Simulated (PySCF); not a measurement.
## Atomic calculation for Lu

Lu, configuration 1s2 2s2 2p6 3s2 3p6 3d10 4s2 4p6 4d10 4f14 5s2 5p6 6s2 6p1, multiplicity 2. Computed at this level: unrestricted HF, x2c-TZVPPall plus 1 even-tempered diffuse shell per l, spin-free X2C-1e, Gaussian nucleus (PySCF).

### Key numbers

```
      quantity                      value
       outcome                  converged
  total energy        −14558.3384 hartree
          ⟨S²⟩                      0.949
          ⟨L²⟩                       2.63
SCF iterations                         10
      hardware  1 CPU thread, shared host
      CPU time  1.8 min (integrals apart)
```

### Notes

Radii and densities are those of the two-component orbitals, without the picture-change correction, so the innermost s shells come out slightly too small (about 1 % for 1s near Z = 40, more for heavier atoms). This is not the ground configuration of the species. ⟨S²⟩ is 0.95 where a pure state of this multiplicity has 0.75, so the determinant is spin-contaminated. Caveats: unstable response matrix: no polarizability.

### Input
```python
from pyscf import gto, scf, dft, mp, cc
import basis_set_exchange as bse
mol = gto.M(atom="Lu 0 0 0", charge=0, spin=1, symmetry="D2h",
            basis=gto.basis.parse(bse.get_basis("x2c-TZVPPall", elements=["Lu"], fmt="nwchem", augment_diffuse=1)),
            nucmod="G")
mf = scf.UHF(mol).sfx2c1e()
mf.irrep_nelec = {'Ag': (10, 10), 'B1g': (2, 2), 'B2g': (2, 2), 'B3g': (2, 2), 'Au': (1, 1), 'B1u': (6, 6), 'B2u': (7, 6), 'B3u': (6, 6)}
mf.kernel()
```

The script is an equivalent of what the driver set up; the driver started from orbitals of its own, so the log can be shorter than this script's would be, and it computed the properties (radii, ⟨L²⟩, response) afterwards. It held the occupations shell by shell, which the script's counts by irreducible representation don't always enforce.

### Output (extracts)
```
damping factor = 0
level_shift factor = 0
DIIS = <class 'pyscf.scf.diis.CDIIS'>
diis_start_cycle = 1
diis_space = 10
diis_damp = 0
SCF conv_tol = 1e-09
SCF conv_tol_grad = None
number electrons alpha = 36  beta = 35
cycle= 1 E= -14558.333548062  delta_E= -0.00297  |g|= 0.0178  |ddm|= 0.0916
cycle= 2 E= -14558.3350618955  delta_E= -0.00151  |g|= 0.0145  |ddm|= 0.0633
cycle= 3 E= -14558.3369881244  delta_E= -0.00193  |g|= 0.0103  |ddm|= 0.11
cycle= 4 E= -14558.3383314187  delta_E= -0.00134  |g|= 0.00344  |ddm|= 0.171
cycle= 5 E= -14558.3383506532  delta_E= -1.92e-05  |g|= 0.00139  |ddm|= 0.0197
cycle= 6 E= -14558.3383515524  delta_E= -8.99e-07  |g|= 0.000553  |ddm|= 0.00788
cycle= 7 E= -14558.3383525225  delta_E= -9.7e-07  |g|= 0.000174  |ddm|= 0.0049
cycle= 8 E= -14558.3383525817  delta_E= -5.92e-08  |g|= 4.06e-05  |ddm|= 0.00093
cycle= 9 E= -14558.3383525892  delta_E= -7.51e-09  |g|= 1.2e-05  |ddm|= 0.000454
cycle= 10 E= -14558.33835259  delta_E= -7.68e-10  |g|= 2.9e-06  |ddm|= 0.000207
converged SCF energy = -14558.33835259  <S^2> = 0.9489496  2S+1 = 2.1899311
```

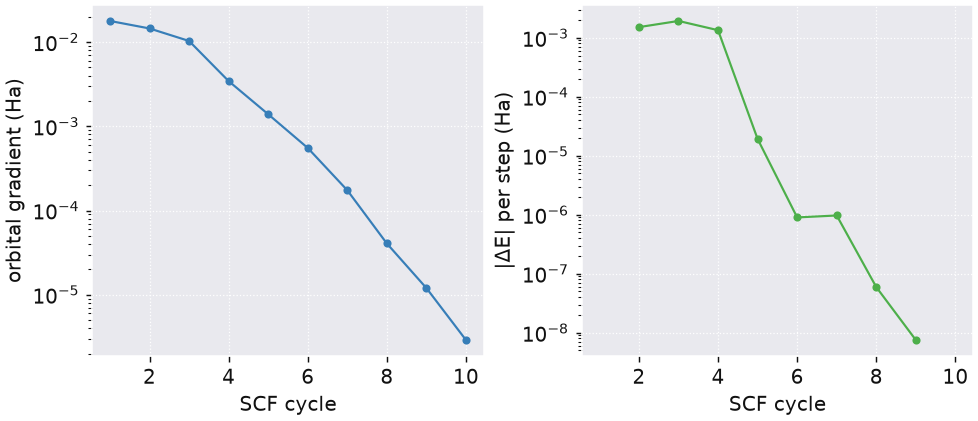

Figure 1. Convergence: orbital gradient and change of the energy from step to step (the smallest changes aren't drawn) against the SCF cycle. The residual falls at every step. It goes from 0.018 to 2.9×10⁻⁶ in 10 steps.

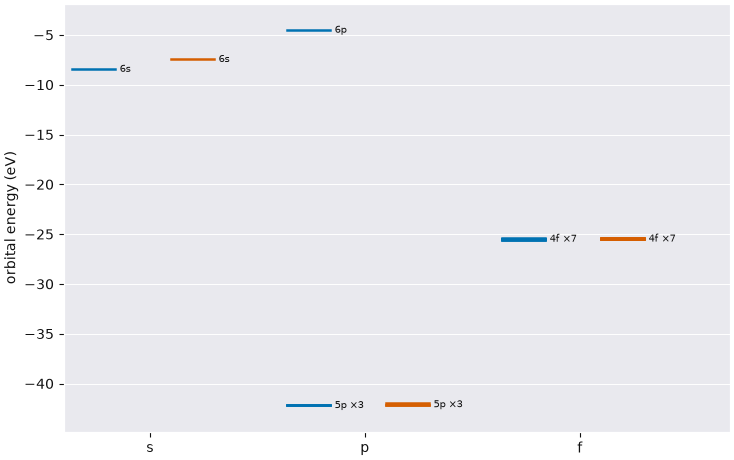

Figure 2. Orbital energies of the mean field, from the top down to −42.2 eV, by angular momentum, α spin at the left of each column and β at the right; ×n counts the orbitals under one label. The highest filled orbital is 6p α at −4.51 eV, the lowest empty one p α at 0.100 eV.

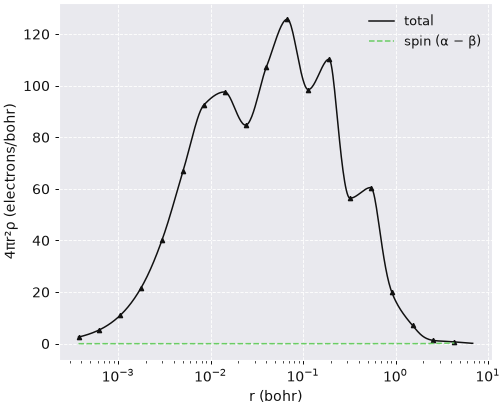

Figure 3. Spherically averaged radial density 4πr²ρ of the mean field and its spin part; markers are the stored points, which are sparse, and the line is a monotone interpolation between them. The largest stored value is 126 electrons/bohr at r = 0.068 bohr. Root-mean-square radii of the shells: 4d 0.592, 4f 0.796, 5s 1.26, 5p 1.49, 6s 3.86, 6p 5.23 bohr.
